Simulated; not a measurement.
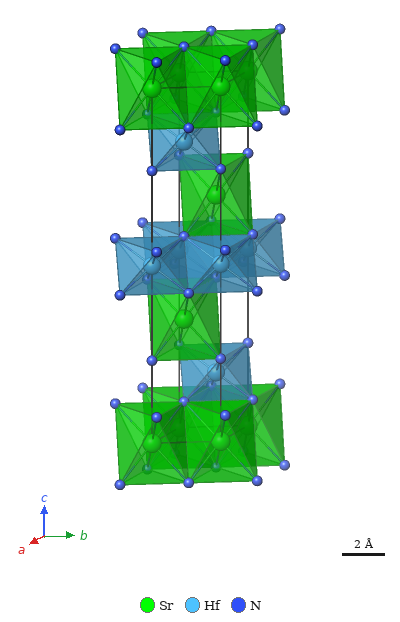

*The structure (polyhedral view of the cell 3 times as large as that of the calculation, set on its symmetry axes, seen slightly off an axis; polyhedra are completed across the faces of the cell).*

**Single-point calculation of SrHfN2**

System: SrHfN2 (R-3m, 4 atoms in the cell).
Method: DFT, r2SCAN, plane waves, PAW.

The structure was built on a prototype by a generator; it need not be a known phase. The geometry comes from this level: r2SCAN.

Input file:
```yaml
crystal:
  lattice:
    - [1.6705994971, 0.9645210694, 5.9037522558]
    - [-1.6705994971, 0.9645210694, 5.9037522558]
    - [0.0, -1.9290421387, 5.9037522558]
  atoms:
    - { symbol: Sr, position: [1.0, 0.0, 0.0] }
    - { symbol: Hf, position: [0.5, 0.5, 0.5] }
    - { symbol: "N", position: [0.2328027149, 0.2328027149, 0.2328027149] }
    - { symbol: "N", position: [0.7671972851, 0.7671972851, 0.7671972851] }
kpoints:
  mp_grid: { grid: [6, 6, 6] }
hamiltonian:
  xc: r2scan
scf:
  occupations: { method: fixed }
  n_extra_bands: 5
  max_iter: 88
output:
  forces: true
  stress: true
  eigenvalues: true
total_charge: -0.05
```

Launched with:
```bash
dft run input.yaml --threads 4 --pin off --max-ram 3686MiB --backend cpu --events-out ev --progress --plain --runs-dir out
```

Log:
```
Error: inconsistent input (total_charge, scf.occupations.method): -0.05 gives a fractional electron count (46.050) which fixed/explicit occupations and the σ = 0 step fill (a smearing width below the step floor) cannot realise — use a smearing method with a finite width, such as fermi_dirac, or give a charge that leaves a whole count
```

What the run reported:

- outcome: refused by the program
- space group (tolerance 0.01 Å): R-3m (166)
- hardware: 4 threads of Arm Neoverse V2, 24 GiB of memory available, shared host

Diagnosis:

Some settings of this run were drawn to be unusual or wrong. The program refused the input: “inconsistent input (total_charge, scf.occupations.method): -0.05 gives a fractional electron count (46.050) which fixed/explicit occupations and the σ = 0 step fill (a smearing width below the step floor) cannot realise — use a smearing method with a finite width, such as fermi_dirac, or give a charge that leaves a whole count”

Time and hardware: the run behind this (4 atoms in its input) lasted 0.14 s of wall time on 4 threads of Arm Neoverse V2. The machine was shared, so the time is rough. The program was a development build.
